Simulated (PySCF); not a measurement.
Run report: C5H3F3O, NMR shielding calculation

System: C5H3F3O, SMILES O=CC#CCC(F)(F)F.
Method: GIAO PBE0/def2-SVP NMR shielding, non-relativistic, gas phase (PySCF 2.14.0).

The run did not end well. The geometry comes from this level: GFN2-xTB.

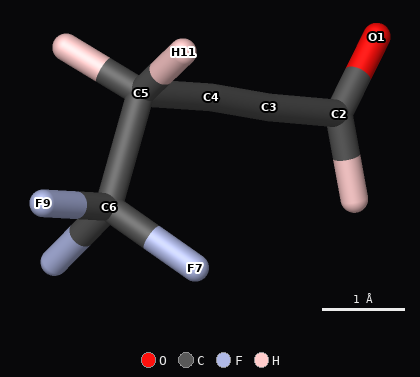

*The structure as given in the input (stick view, seen at a tilt; atoms are numbered from 1 in the order of the input).*

Bond lengths as drawn: C–C 1.20 to 1.52 Å, C–F 1.34 Å, C–H 1.09 to 1.11 Å and C–O 1.20 Å.

## Input
```
{"job": {"kind": "nmr", "xc": "PBE0", "basis": "def2-SVP", "pop": true, "scf": {"diis": false, "damp": 2.0, "max_cycle": 91}}, "charge": 0, "multiplicity": 1}
O      3.886590     0.018723     0.027119
C      2.879119    -0.606850     0.208563
C      1.551924    -0.096020     0.051423
C      0.458886     0.385996    -0.098166
C     -0.888222     0.886100    -0.254048
C     -1.908491    -0.201999     0.060773
F     -1.801958    -0.653473     1.315990
F     -1.788956    -1.262575    -0.746421
F     -3.162129     0.253307    -0.081711
H      2.885646    -1.668415     0.523346
H     -1.061229     1.724575     0.426443
H     -1.049981     1.219944    -1.282820
```

The first line tells a small driver script what to run in PySCF; the rest is the geometry in Å.

Launch command:
```bash
OMP_NUM_THREADS=1 python <driver script> task.json out
```

## The program's output
```
damping 2.00 in the first 6 cycles
final grid: 118176 points
cycle   1  E = -565.7428012233  dE =  1.619e+00  |g| = 1.166e+00  |ddm| = 4.092e+00
cycle   2  E = -563.6443716310  dE =  2.098e+00  |g| = 3.428e+00  |ddm| = 2.081e+00
cycle   3  E = -541.6394189699  dE =  2.200e+01  |g| = 8.523e+00  |ddm| = 9.716e+00
cycle   4  E = -394.0962912678  dE =  1.475e+02  |g| = 1.310e+01  |ddm| = 2.797e+01
cycle   5  E = -91.6694013325  dE =  3.024e+02  |g| = 1.420e+01  |ddm| = 3.986e+02
cycle   6  E = -200.9969824666  dE = -1.093e+02  |g| = 1.682e+01  |ddm| = 4.121e+02
cycle   7  E = 12.1792600520  dE =  2.132e+02  |g| = 1.809e+01  |ddm| = 8.962e+01
cycle   8  E = -201.4859407934  dE = -2.137e+02  |g| = 1.591e+01  |ddm| = 9.183e+01
cycle   9  E = 12.2926173744  dE =  2.138e+02  |g| = 1.808e+01  |ddm| = 9.102e+01
cycle  10  E = -201.4857939454  dE = -2.138e+02  |g| = 1.591e+01  |ddm| = 9.102e+01
[... 71 cycles left out ...]
cycle  82  E = -201.4858051412  dE = -2.138e+02  |g| = 1.591e+01  |ddm| = 9.102e+01
cycle  83  E = 12.2935489721  dE =  2.138e+02  |g| = 1.808e+01  |ddm| = 9.102e+01
cycle  84  E = -201.4858051412  dE = -2.138e+02  |g| = 1.591e+01  |ddm| = 9.102e+01
cycle  85  E = 12.2935489721  dE =  2.138e+02  |g| = 1.808e+01  |ddm| = 9.102e+01
cycle  86  E = -201.4858051412  dE = -2.138e+02  |g| = 1.591e+01  |ddm| = 9.102e+01
cycle  87  E = 12.2935489721  dE =  2.138e+02  |g| = 1.808e+01  |ddm| = 9.102e+01
cycle  88  E = -201.4858051412  dE = -2.138e+02  |g| = 1.591e+01  |ddm| = 9.102e+01
cycle  89  E = 12.2935489721  dE =  2.138e+02  |g| = 1.808e+01  |ddm| = 9.102e+01
cycle  90  E = -201.4858051412  dE = -2.138e+02  |g| = 1.591e+01  |ddm| = 9.102e+01
cycle  91  E = 12.2935489721  dE =  2.138e+02  |g| = 1.808e+01  |ddm| = 9.102e+01
SCF not converged, last energy = 12.2935489721
```

## What the run reported

- outcome: not converged
- total energy: 12.293549 hartree
- HOMO: −117.94 eV
- LUMO: −111.30 eV
- dipole moment: 918.70 D
- hardware: 1 CPU thread, shared host
- wall time: 85 s
- peak memory: 0.62 GiB

## What went wrong

Some settings of this run were drawn to be unusual or wrong. The run did not converge. At least one of its steps failed, so the values that rest on that step are not results.

Hardware: one thread of Arm Neoverse N1. The machine was shared with other jobs.
